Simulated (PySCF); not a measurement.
# BH$_{9}$NOSi$_{3}$ (doublet): what the fields show

Input file:

```
{"job": {"kind": "epr"}, "charge": 0, "multiplicity": 2}
Si    -0.175605     0.290268    -0.522539
N     -1.863998     0.442984    -0.363510
Si    -2.910732    -0.086108     0.947738
O      0.161432     1.013262    -1.967394
B      1.130179    -0.493170     0.597785
Si     3.007123    -0.384660    -0.064244
H     -2.314581     0.922449    -1.142351
H     -3.934141    -1.046499     0.438938
H     -3.618808     1.080579     1.553343
H     -2.040728    -0.743702     1.959558
H      1.095866     1.006976    -2.211568
H      0.808457    -1.013691     1.638188
H      3.917054     0.411233     0.825602
H      3.659095    -1.722171    -0.260314
H      3.068591     0.296304    -1.413231
```

Command:

```sh
OMP_NUM_THREADS=1 python cluster_run.py task.json out
```

Geometry: PBE0-D3(BJ)/def2-SVP.

Method: PySCF 2.14.0, density-fitted response routines, UKS B3LYP, IGLO-III on B N O Si, pcH-1 on H, non-relativistic, mean-field spin-orbit, GIAO.

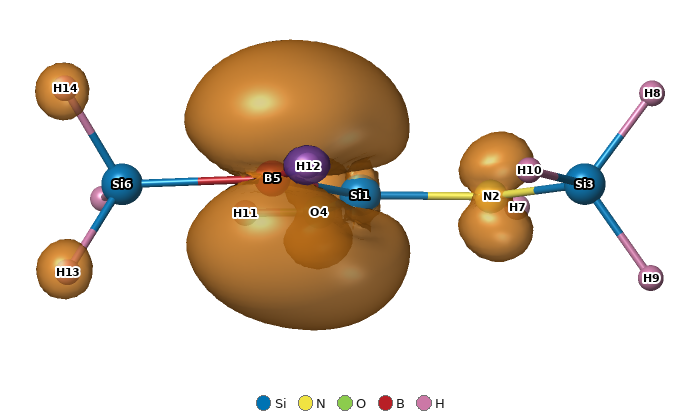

Figure 1. Isosurfaces of the spin density (α minus β) at +0.015 (orange) and −0.015 e/Å³ (purple), seen from one side.

Q: Where is the unpaired spin?

A: The unpaired spin (1 electron) lies mostly on B5 (about 0.5), Si1 (about 0.3) and Si6 (about 0.1), in electrons by Hirshfeld's partition.

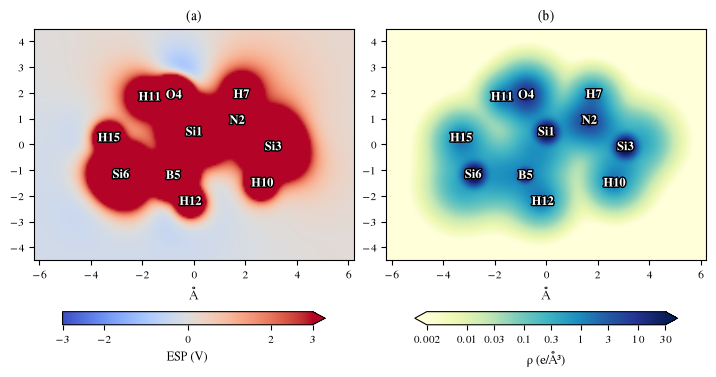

Figure 2. (a) molecular electrostatic potential; (b) total electron density on the plane of atoms O4, Si1 and B5.

Q: Describe what can be read from this map.

A: The plane passes through Si, N, O, B and H nuclei.
Si–O (1.65 Å): the density is about 1.1 e/Å³ at the midpoint.
Si–N (1.70 Å): ρ at the midpoint is about 1.1 e/Å³.
Si–B (1.89 Å): the density is about 0.86 e/Å³ at the midpoint.
O–H (0.97 Å): the density is about 3.7 e/Å³ at the midpoint.
Si–N (1.76 Å): the density is about 1 e/Å³ at the midpoint.
In this plane, outside the dense part of the molecule, the potential is most negative (−1.0 V) near O4.

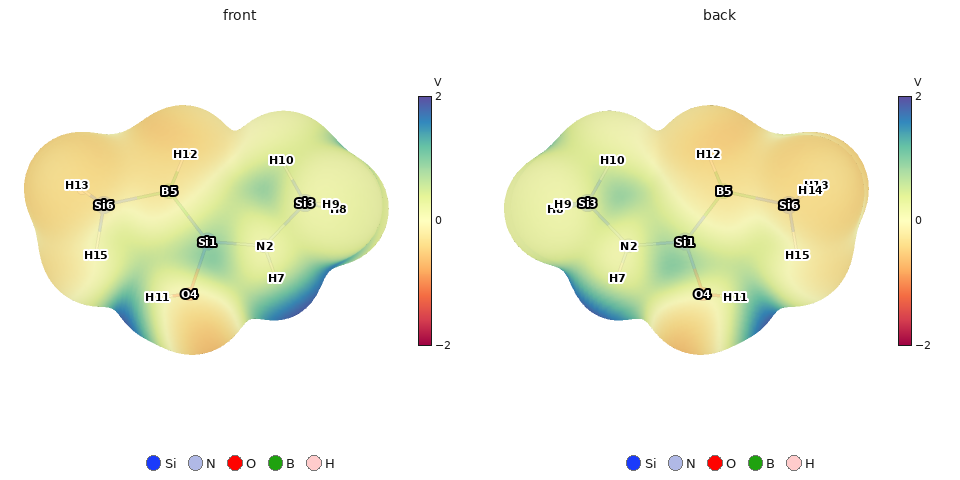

Figure 3. The electrostatic potential painted on the density surface at 0.001 e/bohr³, seen from the front and from behind; the colour scale runs from red (negative) to blue (positive).

Q: Where is the surface potential most negative and most positive?

A: The most negative region (about −0.6 V) lies over O4, the most positive (about +1.8 V) over H7 and H11.

The PySCF run behind this (15 atoms in its input) needed 1.7 min on one thread of Arm Neoverse V1, with a peak memory of 1.3 GiB. The host was shared with other jobs.
